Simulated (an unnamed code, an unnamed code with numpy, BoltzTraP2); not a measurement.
# Carriers in K3SeF (invented, antiperovskite type), part 3 of 3

How do electrons and holes move in K3SeF (invented, antiperovskite type)? Find the band edges, their curvature and the transport coefficients against doping.

unnamed code; DFT PBE, scalar-relativistic, plane waves, PAW.

So far, gap on the ground-state mesh (eV): step 2 (a first look on a coarse mesh) 1.70; step 3 (relaxation, k-mesh 4×4×4) 1.90; step 4 (relaxation, k-mesh 6×6×6) 1.90; step 6 (bands over the whole zone) 1.90; step 7 (curvature at the band edges) 1.90.

### Step 9. BoltzTraP2 (continued)

Resolved: 1.6 or more steps of the interpolation mesh to the thermal or Fermi wavevector, and some 400 points in the thermal shell; interpolated between the rows of .condtens and .halltens to the stated doping; x, y and z agree. Transport, by row:

```tsv
T (K)	doping (cm^-3, + holes)	mu - E_VBM (eV)	S x (uV/K)	sigma/tau x (1/(Ω m s))	kappa_e/tau x (W/(m K s))	R_H xyz, B along z (cm³/C)	resolved by the mesh
250	-1.00e21	2.5	-16.5	3.97e19	2.28e14	-0.00593	yes
250	-3.00e20	2.197	-28.6	1.42e19	8.53e13	-0.0212	no
250	-1.00e20	2.042	-60.2	5.24e18	2.95e13	-0.0624	no
250	-3.00e19	1.958	-124.2	1.64e18	8.06e12	-0.2	no
250	-1.00e19	1.917	-205.9	5.45e17	2.54e12	-0.598	no
250	-1.00e18	1.859	-397.2	5.44e16	2.44e11	-5.96	no
250	1.00e18	0.1224	712.4	1.59e16	7.70e10	2.68	yes
250	1.00e19	0.0726	514.3	1.59e17	7.72e11	0.265	yes
250	3.00e19	0.0484	420.4	4.76e17	2.32e12	0.0867	yes
250	1.00e20	0.0207	319.2	1.59e18	7.74e12	0.0243	yes
250	3.00e20	-0.0077	231.9	4.74e18	2.30e13	0.00666	yes
250	1.00e21	-0.047	147.4	1.53e19	7.16e13	0.00112	yes
500	-1.00e21	2.497	-31.1	3.88e19	4.67e14	-0.00612	yes
500	-3.00e20	2.191	-55.3	1.40e19	1.62e14	-0.0211	yes
500	-1.00e20	2.032	-107.9	5.14e18	5.28e13	-0.0626	yes
500	-3.00e19	1.935	-193.1	1.59e18	1.47e13	-0.205	yes
500	-1.00e19	1.874	-282.7	5.35e17	4.73e12	-0.61	yes
500	-1.00e18	1.769	-478.8	5.36e16	4.64e11	-6.08	yes
500	1.00e18	0.2951	792.8	1.41e16	8.77e10	1.39	yes
500	1.00e19	0.1958	594.4	1.41e17	8.78e11	0.138	yes
500	3.00e19	0.1482	499.9	4.22e17	2.63e12	0.0457	yes
500	1.00e20	0.0953	396.5	1.40e18	8.74e12	0.0133	yes
500	3.00e20	0.0452	302.8	4.17e18	2.59e13	0.00413	yes
500	1.00e21	-0.0161	201.5	1.35e19	8.32e13	0.001	yes
750	-1.00e21	2.491	-47.2	3.86e19	6.96e14	-0.00617	yes
750	-3.00e20	2.18	-82.6	1.38e19	2.28e14	-0.021	yes
750	-1.00e20	2.014	-147	5.00e18	7.33e13	-0.0628	yes
750	-3.00e19	1.899	-239.2	1.54e18	2.10e13	-0.207	yes
750	-1.00e19	1.817	-330.6	5.19e17	6.85e12	-0.619	yes
750	-1.00e18	1.663	-527.6	5.21e16	6.77e11	-6.18	yes
750	1.00e18	0.4838	820.4	1.21e16	8.00e10	1.22	yes
750	1.00e19	0.3348	622	1.21e17	8.01e11	0.122	yes
750	3.00e19	0.2636	527.3	3.63e17	2.40e12	0.0405	yes
750	1.00e20	0.185	423.5	1.21e18	7.98e12	0.012	yes
750	3.00e20	0.1116	328.7	3.59e18	2.38e13	0.00392	yes
750	1.00e21	0.0254	224.2	1.16e19	7.77e13	0.00111	yes
```

### Step 10. Transport again, with the gap or the interpolation changed

Another number of star functions tests whether the interpolation has settled.

This step: DFT PBE, scalar-relativistic, plane waves, PAW (unnamed code with numpy post-processing).

This step gave:

| Quantity | Value |
| --- | --- |
| hole density-of-states mass at 300 K | 6.3 m_e, all valleys |
| electron density-of-states mass at 300 K | 0.549 m_e, all valleys; rough where light |

Mean of the diagonal. The Seebeck coefficient by n-type doping:

```tsv
n-type doping (cm^-3)	300 K (μV/K)	600 K (μV/K)	900 K (μV/K)
1.0e17	-614	-700	-750
1.0e18	-417	-502	-552
3.0e18	-323	-408	-458
1.0e19	-224	-306	-355
3.0e19	-	-216	-263
1.0e20	-	-126	-168
3.0e20	-32.9	-66.6	-98.4
1.0e21	-18.4	-37.5	-56.1
```

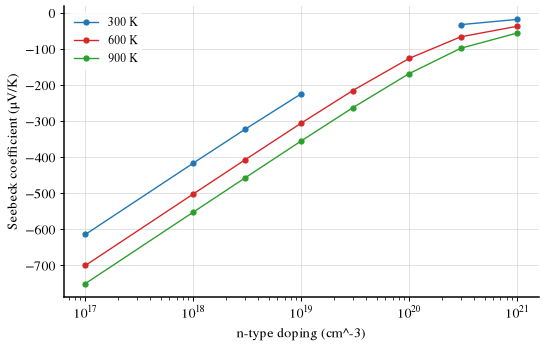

Seebeck coefficient, plotted against n-type doping.

Mean of the diagonal. Seebeck coefficient against p-type doping:

```tsv
p-type doping (cm^-3)	300 K (μV/K)	600 K (μV/K)	900 K (μV/K)
1.0e17	940	1005	1026
1.0e18	742	806	831
3.0e18	647	712	736
1.0e19	543	608	632
3.0e19	449	514	538
1.0e20	347	410	434
3.0e20	256	315	339
1.0e21	162	212	234
```

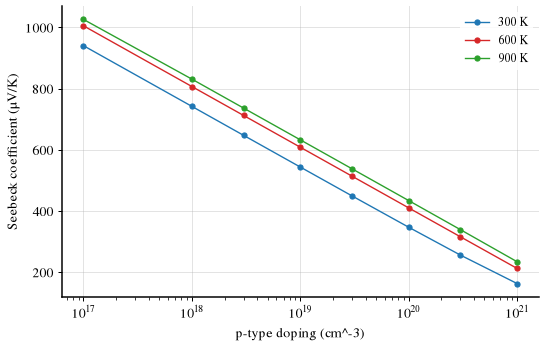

Seebeck coefficient, plotted against p-type doping.

Settings: bands on 8×8×8 points, 70 star functions (1 a point), sums on 33×33×33; no shift of the gap.

For p-type 1e18 cm⁻³ at 900 K the Seebeck coefficient goes from 831 to 831 µV/K.

### Step 11. Results

| Item | Value |
| --- | --- |
| gap | 1.901 eV, direct |
| valence-band maximum | Γ |
| conduction-band minimum | Γ |
| electron masses (mₑ) | 0.498, 0.498, 0.498 |
| hole masses along [100], from the top branch down (mₑ) | 5.46, 5.46, 0.471 |
| hole masses along [111], from the top branch down (mₑ) | 1.46, 1.46, 0.897 |
| Seebeck coefficient at 300 K, n-type 1e19 cm⁻³ (x, y, z) | -223, -223, -223 µV/K |
| Seebeck coefficient at 300 K, p-type 1e19 cm⁻³ (x, y, z) | 542, 542, 542 µV/K |

**Reading.** K3SeF (invented, antiperovskite type) has a direct gap of 1.90 eV at this level, from Γ to Γ, with conductivity masses of 0.50 mₑ (from the curvature) for electrons and 1.8 mₑ (thermal average) for holes. The conduction valley is nearly isotropic. The valence top is 3-fold degenerate, so holes have several branches whose masses depend on direction. Spin–orbit coupling, left out here, would split a branch off, which lowers the hole density of states and the p-type Seebeck coefficient. At 1e20 cm⁻³ and 300 K the power factor over τ is larger for holes, by a factor of 7.2; equal relaxation times are assumed, which favours heavy bands. Between 1e17 and 1e18 cm⁻³ the Seebeck coefficient of holes falls by 198 µV/K, the (k/e) ln 10 = 198 µV/K a decade of a non-degenerate gas. Semilocal functionals usually give gaps that are too small, and light masses that are too light along with them. Spin–orbit coupling is left out, which can shift and split bands of the heavier elements. The structure was built on a prototype and is not known to exist; its stability against other structures was not tested. A zone-centre mode is imaginary: this structure is unstable and would distort. Heavy hole masses rest on level differences of a few meV, which the changing plane-wave count disturbs at this cutoff; they can be off by a quarter.

Wall times in the study that this comes from, which may hold more runs than are used here (PBE, K3SeF, 5 atoms), all on 4 threads of AMD EPYC 9R45 (Zen 5), shared host:

| program | run | k-mesh | cutoff | dense mesh | wall time |
| --- | --- | --- | --- | --- | --- |
| unnamed code | cell relaxation | 6×6×6 | 420 eV | – | 1.6 s |
| unnamed code | SCF, dense-mesh levels and bands, from a saved state | 6×6×6 | 420 eV | 8×8×8 | 2 s |
| BoltzTraP2 | BoltzTraP2 interpolation and integration | – | – | 8×8×8 | 1.9 s |

[Launcher and loader lines and one remark on files are left out of these logs.]

[Logs are printed without paths, hosts, clocks, repeated set-up lines and the standing remarks that a program may print on its own settings, such as how far it seeks lower states.]

[Hosts, paths, dates, database ids (printed as entryN), source tags and the programs' standing remarks are cut or masked in the printed files.]
